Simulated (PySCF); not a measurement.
## C$_{4}$H$_{11}$Cl$_{2}$O$_{3}$Si (charge −1): geometry relaxation

System: C$_{4}$H$_{11}$Cl$_{2}$O$_{3}$Si, charge −1, SMILES CO[Si](CCl)(OC)OC.[Cl-].
Method: PBE0-D3(BJ)/ma-def2-SVP geometry optimisation, gas phase (PySCF 2.14.0).

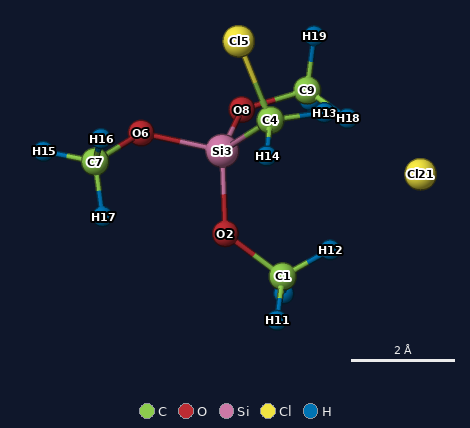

The starting structure (ball-and-stick view, seen at a tilt; atoms are numbered from 1 in the order of the input).

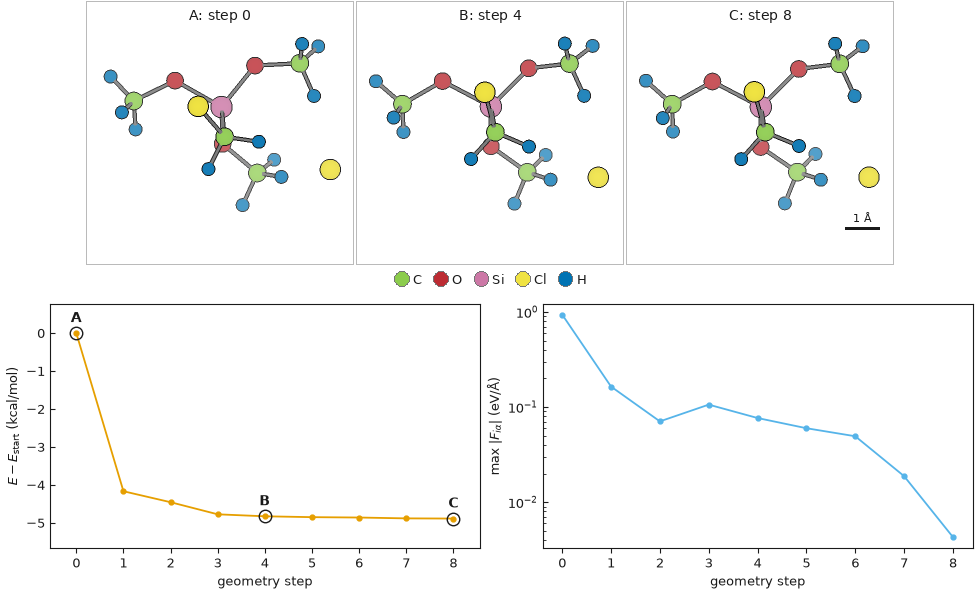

Frames of the relaxation (ball-and-stick view, seen at a tilt) above the curves, on which the letters mark them (steps are counted from 0).

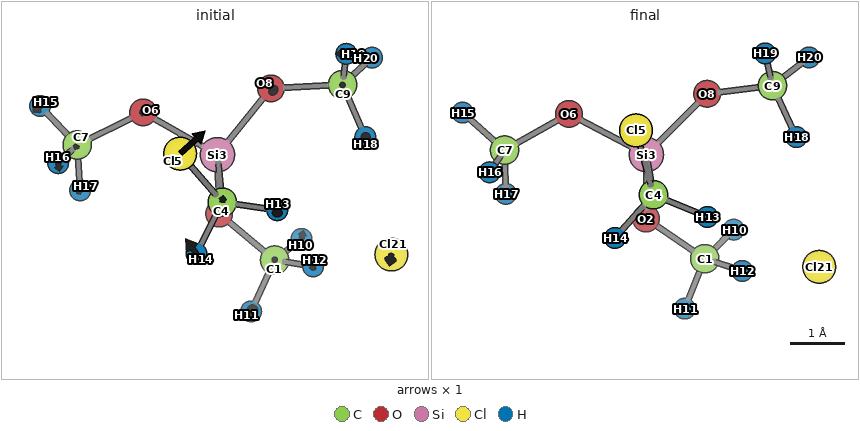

Before (left) and after (right) the relaxation, at one scale (ball-and-stick view, seen at a tilt). The black arrows give the displacements, at true length. After 8 geometry steps the energy has fallen by 4.88 kcal/mol. Largest force component: 0.94 eV/Å at the start, 0.0043 eV/Å at the end. The largest move after the best rigid fit is that of Cl5, 0.66 Å. Largest moves by element: Cl 0.66 Å, H 0.38 Å, O 0.25 Å, C 0.15 Å, Si 0.06 Å. Distances before and after: Si3–C4 1.920 → 1.874 Å, Si3–O8 1.612 → 1.644 Å, O2–Si3 1.628 → 1.656 Å, C4–Cl5 1.779 → 1.806 Å. Among the angles that change: O6–Si3–O8 98.5° → 105.5°, O2–Si3–O8 117.3° → 113.5°. (Atoms are counted from 1 in the order of the input.)

The input and output of the run follow.

### Input file
```
{"job": {"xc": "PBE0", "basis": "ma-def2-SVP", "d3": "d3bj", "grid": 1, "kind": "geom"}, "charge": -1, "multiplicity": 1}
C     -1.739762    -1.053597    -1.358027
O     -1.397846    -0.043320    -0.431383
Si     0.071399     0.356227     0.145322
C      0.745489    -1.099383     1.199715
Cl     1.860778    -0.560394     2.476354
O     -0.184967     1.708357     1.016449
C     -1.152059     1.831705     2.011578
O      1.141757     0.949517    -0.904499
C      2.013330     0.235737    -1.752500
H     -1.899802    -0.597248    -2.337190
H     -2.667363    -1.519104    -1.018438
H     -0.955297    -1.807207    -1.440908
H      1.292250    -1.809385     0.578561
H     -0.043960    -1.648158     1.712368
H     -1.278326     2.894277     2.228691
H     -0.831484     1.315675     2.921220
H     -2.105255     1.411319     1.685120
H      1.718383    -0.808974    -1.856595
H      3.024193     0.280198    -1.341560
H      1.999246     0.719243    -2.730804
Cl     1.012638    -3.032236    -1.588317
```

The first line tells a small driver script what to run in PySCF; the rest is the geometry in Å.

Launched with:
```bash
OMP_NUM_THREADS=1 python <driver script> task.json out
```

### Log
```
step   0  E = -1593.33166387  max force = 0.018252
step   1  E = -1593.33830039  max force = 0.003198
step   2  E = -1593.33876053  max force = 0.001377
step   3  E = -1593.33926879  max force = 0.002065
step   4  E = -1593.33935178  max force = 0.001494
step   5  E = -1593.33938793  max force = 0.001166
step   6  E = -1593.33940350  max force = 0.000960
step   7  E = -1593.33943940  max force = 0.000365
step   8  E = -1593.33944690  max force = 0.000083
optimisation converged
```

### Trajectory as extended XYZ (Å, eV, eV/Å), 9 frames, from step=0 to step=8
```
21
Properties=species:S:1:pos:R:3:forces:R:3 step=0 energy=-43356.76296
C    -1.7398   -1.0536   -1.3580   -0.0719   0.3908   0.3562
O    -1.3979   -0.0433   -0.4314   -0.6466  -0.1818  -0.2919
Si    0.0714    0.3562    0.1453    0.4681  -0.9386   0.7874
C     0.7455   -1.0994    1.1997   -0.2724   0.6161  -0.3812
Cl    1.8608   -0.5604    2.4764    0.4349   0.3365   0.4901
O    -0.1850    1.7084    1.0165   -0.2727   0.7677   0.7835
C    -1.1521    1.8317    2.0116    0.4158  -0.0740  -0.3314
O     1.1418    0.9495   -0.9045    0.6929   0.0925  -0.8365
C     2.0133    0.2357   -1.7525   -0.1888   0.3675   0.1920
H    -1.8998   -0.5972   -2.3372   -0.1229   0.0929  -0.3780
H    -2.6674   -1.5191   -1.0184   -0.3256  -0.1804   0.0051
H    -0.9553   -1.8072   -1.4409    0.2610  -0.3864  -0.1043
H     1.2922   -1.8094    0.5786    0.0255  -0.2967  -0.3888
H    -0.0440   -1.6482    1.7124   -0.3495  -0.1331  -0.0171
H    -1.2783    2.8943    2.2287   -0.1402   0.3099   0.1767
H    -0.8315    1.3157    2.9212    0.0238  -0.1173   0.4303
H    -2.1053    1.4113    1.6851   -0.4717  -0.0931  -0.0513
H     1.7184   -0.8090   -1.8566   -0.0263  -0.4666  -0.1147
H     3.0242    0.2802   -1.3416    0.3985   0.0073   0.0536
H     1.9992    0.7192   -2.7308    0.0957   0.1305  -0.3634
Cl    1.0126   -3.0322   -1.5883    0.0724  -0.2437  -0.0163
21
Properties=species:S:1:pos:R:3:forces:R:3 step=1 energy=-43356.94355
C    -1.7627   -1.0346   -1.3585    0.0258  -0.0335  -0.0806
O    -1.4092   -0.0135   -0.4518    0.0658   0.0048   0.0848
Si    0.0813    0.4064    0.1391   -0.0307   0.1079   0.0181
C     0.7885   -1.0166    1.1452    0.0360   0.0169   0.0565
Cl    1.9782   -0.4561    2.3922   -0.0648  -0.0186  -0.1221
O    -0.2344    1.7362    1.0923    0.0779  -0.1008  -0.1644
C    -1.2165    1.7820    2.0788   -0.0788   0.0542   0.0805
O     1.1274    0.9581   -1.0081   -0.1134   0.0029   0.1624
C     2.0746    0.2314   -1.7596    0.0365  -0.0504  -0.1050
H    -1.9296   -0.6009   -2.3619    0.0039  -0.0148   0.0411
H    -2.7082   -1.4935   -1.0213    0.0277   0.0158  -0.0102
H    -0.9879   -1.8218   -1.4425   -0.0280   0.0212   0.0163
H     1.2786   -1.7556    0.4849    0.0062  -0.0440  -0.0228
H    -0.0058   -1.5529    1.6830   -0.0097   0.0264   0.0121
H    -1.3845    2.8378    2.3588    0.0061  -0.0685  -0.0042
H    -0.9080    1.2385    2.9939    0.0051  -0.0013  -0.0586
H    -2.1815    1.3639    1.7331    0.0688   0.0048  -0.0155
H     1.8193   -0.8419   -1.8590   -0.0125   0.0558   0.0327
H     3.0746    0.3106   -1.2964   -0.0387   0.0214   0.0146
H     2.1254    0.6804   -2.7670    0.0186  -0.0379   0.0494
Cl    1.0518   -3.2235   -1.4961   -0.0018   0.0378   0.0151
21
Properties=species:S:1:pos:R:3:forces:R:3 step=2 energy=-43356.95607
C    -1.7461   -1.0256   -1.3888   -0.0040  -0.0708   0.0537
O    -1.4250   -0.0455   -0.4249    0.0461   0.0517  -0.0030
Si    0.0643    0.4052    0.1458   -0.0153   0.0022  -0.0240
C     0.7928   -1.0164    1.1332   -0.0111   0.0013   0.0358
Cl    2.0345   -0.4495    2.3169    0.0119  -0.0118  -0.0340
O    -0.2576    1.7318    1.0955    0.0142  -0.0359  -0.0360
C    -1.2365    1.7515    2.0887   -0.0244   0.0082   0.0062
O     1.0940    0.9707   -1.0059   -0.0457  -0.0001   0.0192
C     2.0713    0.2526   -1.7306   -0.0015  -0.0183  -0.0010
H    -1.8606   -0.5592   -2.3830    0.0173   0.0182   0.0004
H    -2.7119   -1.4806   -1.1097    0.0197   0.0128  -0.0231
H    -0.9798   -1.8218   -1.4554   -0.0143   0.0159  -0.0236
H     1.2454   -1.7720    0.4612   -0.0092   0.0002  -0.0051
H     0.0114   -1.5318    1.7097    0.0042   0.0233   0.0111
H    -1.4096    2.7973    2.3940    0.0056  -0.0145   0.0028
H    -0.9202    1.1868    2.9865    0.0011  -0.0100  -0.0119
H    -2.1963    1.3340    1.7324    0.0165   0.0003   0.0022
H     1.8293   -0.8227   -1.8255    0.0029   0.0128   0.0064
H     3.0560    0.3504   -1.2405   -0.0162   0.0074   0.0101
H     2.1431    0.6935   -2.7386    0.0007  -0.0094   0.0127
Cl    1.0681   -3.2124   -1.4927    0.0015   0.0167   0.0013
21
Properties=species:S:1:pos:R:3:forces:R:3 step=3 energy=-43356.96990
C    -1.7104   -1.0212   -1.4533   -0.0352   0.0049   0.0483
O    -1.4455   -0.0938   -0.4202   -0.0198  -0.0004  -0.0306
Si    0.0295    0.4018    0.1439   -0.0340  -0.0376  -0.0494
C     0.7927   -0.9942    1.1328   -0.0458  -0.0639  -0.0476
Cl    2.1543   -0.4159    2.1610    0.0737  -0.0038   0.0229
O    -0.3215    1.7192    1.0909   -0.0538   0.0523   0.1062
C    -1.2913    1.6821    2.0954    0.0473  -0.0187  -0.0675
O     1.0259    0.9854   -1.0230    0.0969  -0.0334  -0.0993
C     2.0876    0.2975   -1.6567   -0.0389   0.0260   0.0495
H    -1.7405   -0.5065   -2.4295    0.0184   0.0129  -0.0103
H    -2.7024   -1.4632   -1.2679   -0.0188  -0.0080  -0.0097
H    -0.9582   -1.8301   -1.5009    0.0269  -0.0012  -0.0130
H     1.1544   -1.7983    0.4566    0.0056   0.0452   0.0255
H     0.0466   -1.4429    1.8039    0.0025   0.0048   0.0181
H    -1.4701    2.7075    2.4548   -0.0022   0.0375   0.0153
H    -0.9610    1.0741    2.9578   -0.0036  -0.0156   0.0350
H    -2.2462    1.2716    1.7231   -0.0424  -0.0044   0.0141
H     1.8905   -0.7854   -1.7524    0.0040  -0.0337  -0.0096
H     3.0240    0.4422   -1.0916    0.0157  -0.0033   0.0102
H     2.2201    0.7259   -2.6620   -0.0047   0.0105  -0.0235
Cl    1.0955   -3.2137   -1.4986    0.0081   0.0299   0.0153
21
Properties=species:S:1:pos:R:3:forces:R:3 step=4 energy=-43356.97216
C    -1.7011   -1.0171   -1.4865   -0.0073   0.0461  -0.0177
O    -1.4609   -0.1053   -0.4338   -0.0441  -0.0234  -0.0019
Si    0.0074    0.3995    0.1387    0.0231  -0.0383  -0.0473
C     0.7908   -0.9897    1.1197   -0.0563  -0.0098   0.0045
Cl    2.2306   -0.4191    2.0426    0.0441   0.0022   0.0312
O    -0.3604    1.7076    1.0949   -0.0351   0.0343   0.0768
C    -1.3253    1.6446    2.1021    0.0254  -0.0096  -0.0315
O     1.0009    0.9859   -1.0301    0.0574  -0.0023  -0.0658
C     2.1047    0.3203   -1.6127   -0.0125   0.0201   0.0276
H    -1.7014   -0.4856   -2.4546    0.0019   0.0002  -0.0067
H    -2.6989   -1.4590   -1.3370   -0.0190  -0.0111   0.0065
H    -0.9470   -1.8244   -1.5300    0.0165  -0.0106   0.0115
H     1.0972   -1.8151    0.4416    0.0192   0.0263   0.0085
H     0.0787   -1.3998    1.8499    0.0039  -0.0106   0.0161
H    -1.4987    2.6601    2.4927   -0.0011   0.0232   0.0070
H    -0.9946    1.0109    2.9466   -0.0049  -0.0051   0.0188
H    -2.2844    1.2475    1.7246   -0.0259   0.0016   0.0080
H     1.9347   -0.7671   -1.7110    0.0059  -0.0232  -0.0027
H     3.0124    0.4895   -1.0087    0.0089  -0.0089  -0.0006
H     2.2692    0.7458   -2.6146   -0.0070   0.0150  -0.0209
Cl    1.1222   -3.1839   -1.4733    0.0069  -0.0164  -0.0217
21
Properties=species:S:1:pos:R:3:forces:R:3 step=5 energy=-43356.97315
C    -1.6972   -1.0050   -1.5015   -0.0240  -0.0600   0.0235
O    -1.4664   -0.1368   -0.4107    0.0256   0.0333  -0.0149
Si    0.0023    0.3882    0.1455    0.0134  -0.0016   0.0268
C     0.8112   -0.9842    1.1330    0.0059  -0.0249  -0.0208
Cl    2.2574   -0.3947    2.0398   -0.0062   0.0048   0.0026
O    -0.3747    1.6947    1.1050    0.0127  -0.0107  -0.0037
C    -1.3422    1.6361    2.1086   -0.0105   0.0030   0.0116
O     0.9877    0.9721   -1.0333   -0.0214   0.0051  -0.0072
C     2.1019    0.3191   -1.6091    0.0051  -0.0170  -0.0056
H    -1.6625   -0.4457   -2.4527    0.0065   0.0175  -0.0058
H    -2.7070   -1.4321   -1.3884    0.0040   0.0048  -0.0090
H    -0.9577   -1.8265   -1.5477   -0.0005   0.0068  -0.0167
H     1.1264   -1.8063    0.4564   -0.0139   0.0042   0.0061
H     0.1136   -1.3996    1.8740    0.0032  -0.0150  -0.0023
H    -1.5105    2.6534    2.4995    0.0027  -0.0049  -0.0032
H    -1.0187    1.0009    2.9557   -0.0033   0.0041  -0.0040
H    -2.3047    1.2450    1.7311    0.0058   0.0062  -0.0004
H     1.9443   -0.7707   -1.7107   -0.0077   0.0035  -0.0065
H     3.0051    0.4956   -1.0002   -0.0016   0.0023  -0.0014
H     2.2663    0.7488   -2.6100   -0.0033  -0.0025   0.0028
Cl    1.1037   -3.2062   -1.5225    0.0074   0.0411   0.0280
21
Properties=species:S:1:pos:R:3:forces:R:3 step=6 energy=-43356.97357
C    -1.7038   -1.0055   -1.4865    0.0048  -0.0156   0.0032
O    -1.4572   -0.1065   -0.4245    0.0130   0.0061   0.0085
Si    0.0160    0.3897    0.1474    0.0087   0.0102   0.0494
C     0.7938   -1.0001    1.1391    0.0289   0.0192   0.0004
Cl    2.2062   -0.4230    2.1085   -0.0186   0.0029  -0.0184
O    -0.3465    1.6971    1.1123    0.0090  -0.0163  -0.0410
C    -1.3203    1.6604    2.1101   -0.0116   0.0010   0.0157
O     1.0160    0.9716   -1.0205   -0.0457   0.0061   0.0230
C     2.0953    0.3018   -1.6404    0.0120  -0.0190  -0.0029
H    -1.7057   -0.4654   -2.4498   -0.0011   0.0038  -0.0006
H    -2.7022   -1.4485   -1.3367    0.0104   0.0073  -0.0047
H    -0.9501   -1.8140   -1.5382   -0.0104   0.0042  -0.0046
H     1.1367   -1.8075    0.4602   -0.0100  -0.0177  -0.0091
H     0.0750   -1.4351    1.8480   -0.0075   0.0049  -0.0084
H    -1.4799    2.6844    2.4877    0.0030  -0.0123  -0.0032
H    -1.0084    1.0323    2.9671   -0.0003   0.0022  -0.0106
H    -2.2857    1.2759    1.7328    0.0140   0.0052  -0.0047
H     1.9151   -0.7848   -1.7417    0.0021   0.0115  -0.0009
H     3.0227    0.4575   -1.0627   -0.0001   0.0057  -0.0004
H     2.2324    0.7352   -2.6442    0.0024  -0.0009   0.0103
Cl    1.1256   -3.1716   -1.5053   -0.0030  -0.0085  -0.0010
21
Properties=species:S:1:pos:R:3:forces:R:3 step=7 energy=-43356.97455
C    -1.7023   -1.0033   -1.4937    0.0054   0.0127  -0.0043
O    -1.4622   -0.1153   -0.4205   -0.0047  -0.0071   0.0098
Si    0.0097    0.3869    0.1491   -0.0065  -0.0030  -0.0188
C     0.7988   -1.0022    1.1287   -0.0026   0.0054   0.0101
Cl    2.2308   -0.4253    2.0659    0.0024  -0.0013   0.0025
O    -0.3555    1.6927    1.1132   -0.0007  -0.0029   0.0067
C    -1.3290    1.6481    2.1116    0.0016  -0.0021  -0.0007
O     0.9982    0.9729   -1.0259    0.0127  -0.0027  -0.0014
C     2.1000    0.3158   -1.6209   -0.0075   0.0019  -0.0028
H    -1.6909   -0.4537   -2.4518   -0.0005  -0.0009   0.0023
H    -2.7045   -1.4411   -1.3589   -0.0018  -0.0008   0.0004
H    -0.9528   -1.8151   -1.5457   -0.0009  -0.0023   0.0005
H     1.1221   -1.8158    0.4461    0.0023  -0.0005  -0.0048
H     0.0900   -1.4288    1.8527    0.0004   0.0012  -0.0008
H    -1.4874    2.6682    2.4985    0.0008   0.0017   0.0008
H    -1.0172    1.0116    2.9620   -0.0022  -0.0015   0.0006
H    -2.2937    1.2675    1.7296   -0.0013   0.0021  -0.0004
H     1.9334   -0.7720   -1.7274   -0.0003  -0.0003   0.0009
H     3.0126    0.4824   -1.0232    0.0003   0.0005   0.0019
H     2.2538    0.7515   -2.6209    0.0020   0.0002   0.0007
Cl    1.1219   -3.1795   -1.5065    0.0009  -0.0004  -0.0033
21
Properties=species:S:1:pos:R:3:forces:R:3 step=8 energy=-43356.97475
C    -1.7021   -0.9973   -1.4981    0.0004   0.0003  -0.0043
O    -1.4633   -0.1217   -0.4147    0.0018  -0.0025   0.0023
Si    0.0088    0.3834    0.1514    0.0015  -0.0010   0.0006
C     0.8035   -1.0041    1.1292    0.0012  -0.0015  -0.0016
Cl    2.2391   -0.4258    2.0600   -0.0009  -0.0009   0.0017
O    -0.3573    1.6867    1.1188    0.0023  -0.0022   0.0007
C    -1.3332    1.6413    2.1146   -0.0004   0.0004   0.0013
O     0.9953    0.9716   -1.0243   -0.0025   0.0025  -0.0001
C     2.1001    0.3187   -1.6180    0.0016  -0.0019   0.0011
H    -1.6834   -0.4387   -2.4508   -0.0007   0.0011   0.0016
H    -2.7071   -1.4317   -1.3723   -0.0005   0.0005  -0.0005
H    -0.9562   -1.8122   -1.5541   -0.0012   0.0001   0.0001
H     1.1249   -1.8172    0.4450   -0.0004   0.0013  -0.0002
H     0.0980   -1.4309    1.8563    0.0001  -0.0005  -0.0010
H    -1.4884    2.6604    2.5059    0.0005  -0.0002   0.0005
H    -1.0263    0.9998    2.9630   -0.0016  -0.0011  -0.0007
H    -2.2986    1.2664    1.7288    0.0004   0.0018  -0.0009
H     1.9362   -0.7693   -1.7270   -0.0011  -0.0003  -0.0013
H     3.0107    0.4864   -1.0174   -0.0009  -0.0004  -0.0008
H     2.2555    0.7568   -2.6167   -0.0003   0.0007   0.0002
Cl    1.1189   -3.1768   -1.5185    0.0007   0.0039   0.0014
```

### Key numbers

| quantity | value |
| --- | --- |
| outcome | converged |
| total energy | −1593.339447 hartree |
| point group | C1 |
| hardware | 1 CPU thread, shared host |
| wall time | 3.9 min |
| peak memory | 1.6 GiB |

Hardware used: one thread of Intel Xeon 6975P-C. The machine was shared with other jobs.
